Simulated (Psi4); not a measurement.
## Excited-state calculation, with input and output: GaBH₃ClO

GaBH₃ClO, SMILES O[B](Cl)[GaH2], computed with TDA (CAM-B3LYP)/6-311G**, RKS (Psi4 1.11).

The geometry comes from this level: PBE0-D4/def2-TZVP.

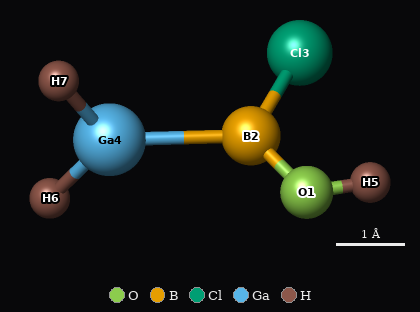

The structure (ball-and-stick view, seen at a tilt; atoms are numbered from 1 in the order of the input). Sticks mark near contacts. Bond lengths as drawn: B–Cl 1.79 Å, B–Ga 2.09 Å, B–O 1.34 Å, Ga–H 1.57 Å and H–O 0.97 Å.

**Input (bclgah3o.in)**
```python
memory 1.6 GB

molecule m {
  0 1
  O     -0.845500    -1.229100     0.927100
  B     -0.031900    -0.664900     0.017900
  Cl     0.899000    -1.736200    -1.070500
  Ga     0.202400     1.406200    -0.190800
  H     -0.850900    -2.194300     0.905900
  H     -0.691300     2.232500    -1.186100
  H      1.318000     2.185900     0.596500
  units angstrom
  symmetry c1
}

set basis 6-311G**
set puream true
set scf_type pk
set dft_radial_points 99
set dft_spherical_points 590
set save_jk true

from psi4.driver.procrouting.response.scf_response import tdscf_excitations
e_tot, wfn = energy('cam-b3lyp', return_wfn=True)
states = tdscf_excitations(wfn, states=4, tda=True)
```

Run on 1 thread of Intel Xeon @ 2.90GHz (Ice Lake), 16 GiB of memory available, shared host.

Launched with:
```bash
psi4 -i bclgah3o.in -o bclgah3o.out -n 1
```

**Log**
```
Psi4 1.11 release

   => Loading Basis Set <=

    Name: 6-311G**
    Role: ORBITAL
    Keyword: BASIS

         ---------------------------------------------------------
                                   SCF
                              RKS Reference
                        1 Threads,   1525 MiB Core
         ---------------------------------------------------------

  ==> Geometry <==

    Molecular point group: c1
    Full point group: C1

    Geometry (in Angstrom), charge = 0, multiplicity = 1:

       Center              X                  Y                   Z               Mass
    ------------   -----------------  -----------------  -----------------  -----------------
         O           -1.079118485277    -1.314763864064     1.190241211634    15.994914619570
         B           -0.265518485277    -0.750563864064     0.281041211634    11.009305360000
         CL           0.665381514723    -1.821863864064    -0.807358788366    34.968852682000
         GA          -0.031218485277     1.320536135936     0.072341211634    68.925573500000
         H           -1.084518485277    -2.279963864064     1.169041211634     1.007825032230
         H           -0.924918485277     2.146836135936    -0.922958788366     1.007825032230
         H            1.084381514723     2.100236135936     0.859641211634     1.007825032230

  Running in c1 symmetry.

  Rotational constants: A =      0.20404  B =      0.05747  C =      0.04573 [cm^-1]
  Rotational constants: A =   6116.87609  B =   1723.04181  C =   1370.87887 [MHz]
  Nuclear repulsion =  275.852652829301860

  Charge       = 0
  Multiplicity = 1
  Electrons    = 64
  Nalpha       = 32
  Nbeta        = 32

  ==> Algorithm <==

  SCF Algorithm Type is PK.
  DIIS enabled.
  MOM disabled.
  Fractional occupation disabled.
  Guess Type is SAD.
  Energy threshold   = 1.00e-06
  Density threshold  = 1.00e-06
  Integral threshold = 1.00e-12

  ==> Primary Basis <==

  Basis Set: 6-311G**
    Blend: 6-311G**
    Number of shells: 58
    Number of basis functions: 124
    Number of Cartesian functions: 130
    Spherical Harmonics?: true
    Max angular momentum: 2

  ==> DFT Potential <==

   => LibXC <=

    Version 7.1.2

   => Composite Functional: CAM-B3LYP <=

    CAM-B3LYP Hyb-GGA Exchange-Correlation Functional

    Deriv               =              1
    GGA                 =           TRUE
    Meta                =          FALSE

    Exchange Hybrid     =           TRUE
    MP2 Hybrid          =          FALSE

   => Exchange Functionals <=

    0.3500         Becke 88 [omega = 0.3300]
    0.4600   Short-range recipe for B88 functional - erf [omega = 0.3300]

   => Exact (HF) Exchange <=

    0.4600            HF,LR [omega = 0.3300]
    0.1900               HF

   => Correlation Functionals <=

    0.1900   Vosko, Wilk & Nusair (VWN5)
    0.8100   Lee, Yang & Parr

   => LibXC Density Thresholds  <==

    XC_HYB_GGA_XC_CAM_B3LYP:  1.00E-14

   => Molecular Quadrature <=

    Radial Scheme          =       TREUTLER
    Pruning Scheme         =           NONE
    Nuclear Scheme         =       TREUTLER

    Blocking Scheme        =         OCTREE
    BS radius alpha        =              1
    Pruning alpha          =              1
    Radial Points          =             99
    Spherical Points       =            590
    Total Points           =         391249
    Total Blocks           =           2845
    Max Points             =            256
    Max Functions          =            108
    Weights Tolerance      =       1.00E-15

  ==> Integral Setup <==

  Using in-core PK algorithm.
   Calculation information:
      Number of atoms:                   7
      Number of AO shells:              58
      Number of primitives:            110
      Number of atomic orbitals:       130
      Number of basis functions:       124

      Integral cutoff                 1.00e-12
      Number of threads:                 1

  Performing in-core PK
  Using 90105375 doubles for integral storage.
  We computed 1028822 shell quartets total.
  Whereas there are 1464616 unique shell quartets.

  Computing range-separated integrals for PK
  We computed 1028822 wK shell quartets total.
  Whereas there are 1464616 wK unique shell quartets.

  ==> DiskJK: Disk-Based J/K Matrices <==

    J tasked:                  Yes
    K tasked:                  Yes
    wK tasked:                 Yes
    Omega:               3.300E-01
    Memory [MiB]:             1029
    Schwarz Cutoff:          1E-12

  Cached 12.5% of DFT collocation blocks in 0.107 [GiB].

  Minimum eigenvalue in the overlap matrix is 4.5524484243E-03.
  Reciprocal condition number of the overlap matrix is 8.8385662857E-04.
    Using symmetric orthogonalization.

  ==> Pre-Iterations <==

  SCF Guess: Superposition of Atomic Densities via on-the-fly atomic UHF (no occupation information).

   -------------------------
    Irrep   Nso     Nmo
   -------------------------
     A        124     124
   -------------------------
    Total     124     124
   -------------------------

  ==> Iterations <==

                        Total Energy        Delta E     RMS |[F,P]|

   @RKS iter SAD: -2483.32283611003277   -2.48332e+03   0.00000e+00
   @RKS iter   1: -2484.71362587304930   -1.39079e+00   2.97783e-02 ADIIS/DIIS
   @RKS iter   2: -2429.28577667399213    5.54278e+01   8.09476e-02 ADIIS/DIIS
   @RKS iter   3: -2486.31828250328090   -5.70325e+01   1.92368e-02 ADIIS/DIIS
   @RKS iter   4: -2487.04421052000953   -7.25928e-01   3.33518e-03 ADIIS/DIIS
   @RKS iter   5: -2487.08096217609318   -3.67517e-02   1.47304e-03 ADIIS/DIIS
   @RKS iter   6: -2487.09171812206023   -1.07559e-02   1.22992e-04 ADIIS/DIIS
   @RKS iter   7: -2487.09181567470205   -9.75526e-05   3.39838e-05 DIIS
   @RKS iter   8: -2487.09182379884169   -8.12414e-06   8.52742e-06 DIIS
   @RKS iter   9: -2487.09182470966198   -9.10820e-07   2.50914e-06 DIIS
   @RKS iter  10: -2487.09182482440474   -1.14743e-07   7.84335e-07 DIIS
  Energy and wave function converged.

  ==> Post-Iterations <==

   Electrons on quadrature grid:
      Ntotal   =   64.0000000257 ; deviation = 2.573e-08

    Orbital Energies [Eh]
    ---------------------

    Doubly Occupied:

       1A   -372.604038     2A   -101.622318     3A    -45.979594
       4A    -40.736252     5A    -40.731569     6A    -40.731399
       7A    -19.240055     8A     -9.540530     9A     -7.302917
      10A     -7.298248    11A     -7.297200    12A     -6.897646
      13A     -5.568190    14A     -3.861435    15A     -3.848808
      16A     -3.848274    17A     -1.144414    18A     -0.923281
      19A     -0.909239    20A     -0.903697    21A     -0.903349
      22A     -0.897874    23A     -0.896331    24A     -0.667978
      25A     -0.551287    26A     -0.531446    27A     -0.477357
      28A     -0.470435    29A     -0.402370    30A     -0.401755
      31A     -0.363065    32A     -0.331596

    Virtual:

      33A     -0.033544    34A      0.016905    35A      0.065313
      36A      0.077112    37A      0.090380    38A      0.094528
      39A      0.125676    40A      0.136904    41A      0.152636
      42A      0.202516    43A      0.227007    44A      0.264963
      45A      0.311782    46A      0.317027    47A      0.323884
      48A      0.339929    49A      0.353078    50A      0.385015
      51A      0.403332    52A      0.414633    53A      0.417611
      54A      0.466266    55A      0.496787    56A      0.517459
      57A      0.571567    58A      0.648539    59A      0.649419
      60A      0.694069    61A      0.707492    62A      0.711382
      63A      0.758028    64A      0.808266    65A      0.893647
      66A      0.908560    67A      0.917132    68A      0.938423
      69A      0.975859    70A      1.030734    71A      1.046331
      72A      1.159682    73A      1.192587    74A      1.202120
      75A      1.341837    76A      1.436722    77A      1.458617
      78A      1.514480    79A      1.552982    80A      1.555384
      81A      1.573597    82A      1.657995    83A      1.682914
      84A      1.701737    85A      1.768966    86A      1.843646
      87A      1.926269    88A      1.974667    89A      2.026680
      90A      2.068739    91A      2.214706    92A      2.222670
      93A      2.263829    94A      2.280071    95A      2.364933
      96A      2.461544    97A      2.483523    98A      2.552919
      99A      2.715341   100A      2.814157   101A      3.091169
     102A      3.181833   103A      3.268125   104A      3.499994
     105A      3.767236   106A      3.811775   107A      3.928772
     108A      3.993206   109A      4.866546   110A      5.030236
     111A      5.174812   112A      5.560422   113A      9.766628
     114A     14.406054   115A     25.535823   116A     25.640418
     117A     26.044822   118A     40.440199   119A     49.862208
     120A    207.357720   121A    207.495911   122A    207.531434
     123A    215.671726   124A    786.286342

    Final Occupation by Irrep:
              A
    DOCC [    32 ]
    NA   [    32 ]
    NB   [    32 ]

  @RKS Final Energy: -2487.09182482440474

   => Energetics <=

    Nuclear Repulsion Energy =            275.8526528293018600
    One-Electron Energy =               -4007.7892291507205300
    Two-Electron Energy =                1335.1720041999251407
    DFT Exchange-Correlation Energy =     -90.3272527029113235
    Empirical Dispersion Energy =           0.0000000000000000
    VV10 Nonlocal Energy =                  0.0000000000000000
    Total Energy =                      -2487.0918248244047390

Computation Completed

Properties will be evaluated at   0.000000,   0.000000,   0.000000 [a0]

Properties computed using the SCF density matrix

 Multipole Moments:

 ------------------------------------------------------------------------------------
     Multipole            Electronic (a.u.)      Nuclear  (a.u.)        Total (a.u.)
 ------------------------------------------------------------------------------------

 L = 1.  Multiply by 2.5417464519 to convert [e a0] to [Debye]
 Dipole X            :          0.7398050           -1.0240106           -0.2842056
 Dipole Y            :          4.0073595           -4.4198564           -0.4124969
 Dipole Z            :         -0.7285192            1.0399872            0.3114681
 Magnitude           :                                                    0.5898634

 ------------------------------------------------------------------------------------

	total time  =         21 seconds =       0.35 minutes

******************************************************************************************
**********                               WARNING                                **********
**********       The names of excited state variables changed between 1.5       **********
**********     and 1.6. For a quick solution, remove the symmetry specifier     **********
**********   from the variable name. For full details, see 'Notes on Psivars'   **********
**********                        in the documentation.                         **********
******************************************************************************************

         ---------------------------------------------------------
                         TDSCF excitation energies
         ---------------------------------------------------------

  ==> Options <==

     Residual threshold  : 1.0000e-04
     Initial guess       : denominators
     Reference           : RHF
     Solver type         : TDA (Davidson)

  ==> Requested Excitations <==

      4 singlet states with A symmetry

  ==> Seeking the lowest 4 singlet states with A symmetry

                         Generalized Davidson Solver

  ==> Options <==

    Max number of iterations        = 60
    Eigenvector tolerance           = 1.0000e-04
    Max number of expansion vectors = 800

  => Iterations <=
                           Max[D[value]]     Max[|R|]   # vectors
  DavidsonSolver iter   1:   2.71959e-01  8.03065e-02     16
  DavidsonSolver iter   2:   1.05282e-02  2.11794e-02     20
  DavidsonSolver iter   3:   5.65456e-04  6.83898e-03     24
  DavidsonSolver iter   4:   1.85044e-04  8.40032e-03     28
  DavidsonSolver iter   5:   9.45895e-05  5.13381e-03     32
  DavidsonSolver iter   6:   3.63058e-05  2.11582e-03     35
  DavidsonSolver iter   7:   5.66340e-06  7.10908e-04     36
  DavidsonSolver iter   8:   5.81071e-07  2.52894e-04     37
  DavidsonSolver iter   9:   6.00515e-08  9.91399e-05     38      Converged

******************************************************************************************
**********                               WARNING                                **********
**********  Length-gauge rotatory strengths are **NOT** gauge-origin invariant  **********
******************************************************************************************

                                    Excitation Energy         Total Energy        Oscillator Strength             Rotatory Strength
     #   Sym: GS->ES (Trans)        au              eV              au          au (length)    au (velocity)    au (length)    au (velocity)
    ---- -------------------- --------------- --------------- --------------- --------------- --------------- --------------- ---------------
     1        A->A (1 A)       0.16935         4.60837        -2486.92247      0.0042          0.0026          0.0005         -0.0005
     2        A->A (1 A)       0.19215         5.22877        -2486.89967      0.0000          0.0000         -0.0008         -0.0003
     3        A->A (1 A)       0.21612         5.88087        -2486.87571      0.0457          0.0000         -0.0014          0.0000
     4        A->A (1 A)       0.26778         7.28661        -2486.82405      0.0035          0.0006          0.0001         -0.0020

Contributing excitations
Only contributions with abs(coeff) > 1.00e-01 will be printed:

Excited State    1 (1 A):   0.16935 au   269.04 nm f = 0.0042
  Sums of squares: Xssq =  1.000000e+00
     32a  ->  33a    -0.982764 (96.583%)

Excited State    2 (1 A):   0.19215 au   237.12 nm f = 0.0000
  Sums of squares: Xssq =  1.000000e+00
     31a  ->  33a     0.991631 (98.333%)

Excited State    3 (1 A):   0.21612 au   210.83 nm f = 0.0457
  Sums of squares: Xssq =  1.000000e+00
     32a  ->  34a    -0.977436 (95.538%)

Excited State    4 (1 A):   0.26778 au   170.15 nm f = 0.0035
  Sums of squares: Xssq =  1.000000e+00
     29a  ->  34a    -0.145315 ( 2.112%)
     30a  ->  33a    -0.963268 (92.789%)

******************************************************************************************
**********                               WARNING                                **********
**********       The names of excited state variables changed between 1.5       **********
**********     and 1.6. For a quick solution, remove the symmetry specifier     **********
**********   from the variable name. For full details, see 'Notes on Psivars'   **********
**********                        in the documentation.                         **********
******************************************************************************************

    Psi4 run time: 0:01:04.92
```

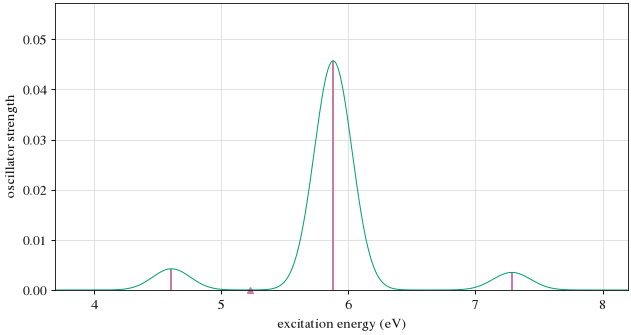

Computed excitations as sticks (degenerate states added up, dark ones marked on the axis), with a Gaussian envelope of 0.35 eV full width at half maximum, scaled to the tallest. Of the 4 states the lowest lies at 4.61 eV (f = 0.004); the strongest line is at 5.88 eV, or 211 nm (f = 0.046).

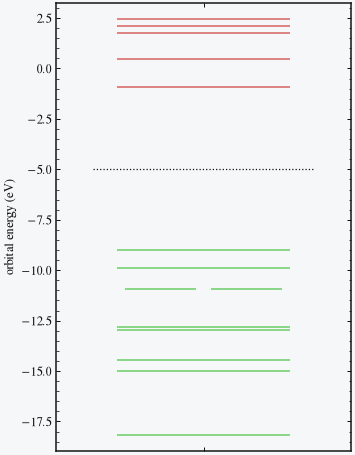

Orbital energies near the frontier; the dotted line parts filled from empty levels, and levels within 0.02 eV of each other stand side by side. Highest filled −9.02 eV, lowest empty −0.91 eV, 8.11 eV apart.

**Key numbers**

- outcome: converged
- total energy: −2487.091825 hartree
- basis functions: 124
- HOMO: −9.02 eV
- LUMO: −0.91 eV
- dipole moment: 1.50 D
- lowest excitation: 4.61 eV
- wall time: 66 s
- peak memory: 1 GiB
